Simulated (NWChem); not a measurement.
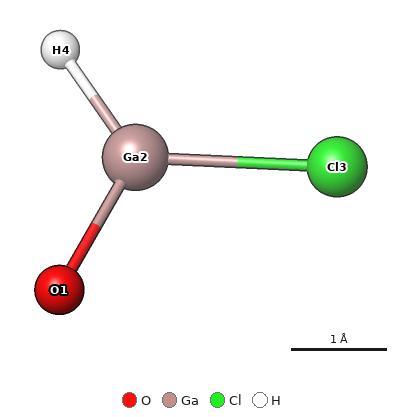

Figure 1. The structure (ball-and-stick view, seen at a tilt; atoms are numbered from 1 in the order of the input). Sticks mark near contacts. Bond lengths as drawn: Cl–Ga 2.13 Å, Ga–H 1.54 Å and Ga–O 1.80 Å.

## Run report: GaHClO (charge −1), single-point calculation

The run: single-point calculation of GaHClO, charge −1. Method and program: B3LYP/def2-SVPD, RKS (NWChem 7.3.0).

The geometry is that of the parent species in another charge or spin state. The geometry comes from this level: PBE0-D4/def2-TZVP.

**Output**
```
Total energy (eV): -66956.310595
dipole (e A): [ 0.9492  0.4925 -0.0364]
```

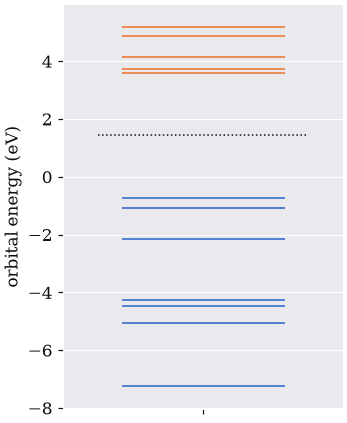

Figure 2. Orbital energies near the frontier; the dotted line parts filled from empty levels, and levels within 0.02 eV of each other stand side by side. Highest filled −0.73 eV, lowest empty 3.59 eV, 4.32 eV apart.

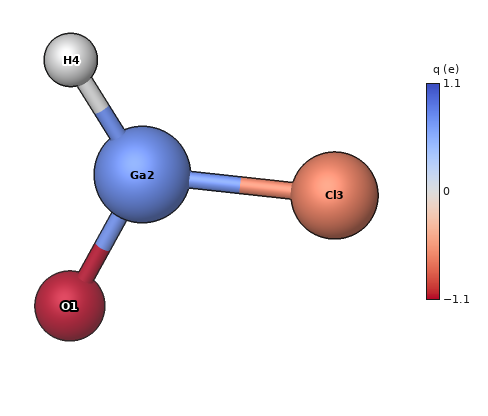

Figure 3. Mulliken charges, as the colour of each atom (ball-and-stick view, seen at a tilt; atoms are numbered from 1 in the order of the input; Mulliken charges depend strongly on the basis). By element: O −1.08, Ga +0.74, Cl −0.66 and H 0.00 e.

This output came from the following input.

**The input**
```python
from ase.io import read
from ase.calculators.nwchem import NWChem

mol = read('clgaho.xyz')

calc = NWChem(
    label='clgaho',
    theory='dft',
    memory='2200 mb',
    basis='def2-SVPD',
    basispar='spherical bse',
    charge=-1,
    dft={'xc': 'b3lyp', 'mult': '1', 'grid': 'fine', 'convergence': 'energy 1e-08', 'iterations': '100', 'mulliken': None},
    task='energy',
)
mol.calc = calc

print("Total energy (eV):", round(mol.get_potential_energy(), 6))
print("dipole (e A):", mol.get_dipole_moment().round(4))
```

**File clgaho.xyz**
```
4

O     -1.739800    -0.117700    -0.212200
Ga     0.030900     0.144300    -0.061200
Cl     1.050700    -1.557300     0.708800
H      0.713700     1.470500    -0.455700
```

**File clgaho.nwi**
```
title "clgaho"

permanent_dir clgaho

scratch_dir clgaho

start clgaho

geometry units angstrom nocenter noautosym noautoz
  O  -1.7398000000000000e+00 -1.1770000000000000e-01 -2.1220000000000000e-01
  Ga 3.0900000000000000e-02 1.4430000000000001e-01 -6.1199999999999997e-02
  Cl 1.0507000000000000e+00 -1.5572999999999999e+00 7.0879999999999999e-01
  H  7.1370000000000000e-01 1.4704999999999999e+00 -4.5569999999999999e-01
end

charge -1

memory 2200 mb

basis spherical bse noprint
   * library def2-SVPD
end

dft
  xc b3lyp
  mult 1
  grid fine
  convergence energy 1e-08
  iterations 100
  mulliken
end

task dft energy
```

Run as:
```bash
export ASE_NWCHEM_COMMAND="nwchem PREFIX.nwi > PREFIX.nwo"
python run.py
```

**Key numbers**

| quantity | value |
| --- | --- |
| outcome | converged |
| total energy | −2460.599050 hartree |
| basis functions | 96 |
| HOMO | −0.73 eV |
| LUMO | 3.59 eV |
| hardware | 1 thread of AMD EPYC (Zen 5), 32 GiB of memory available, shared host |
| wall time | 13 s |
| peak memory | 0.11 GiB |
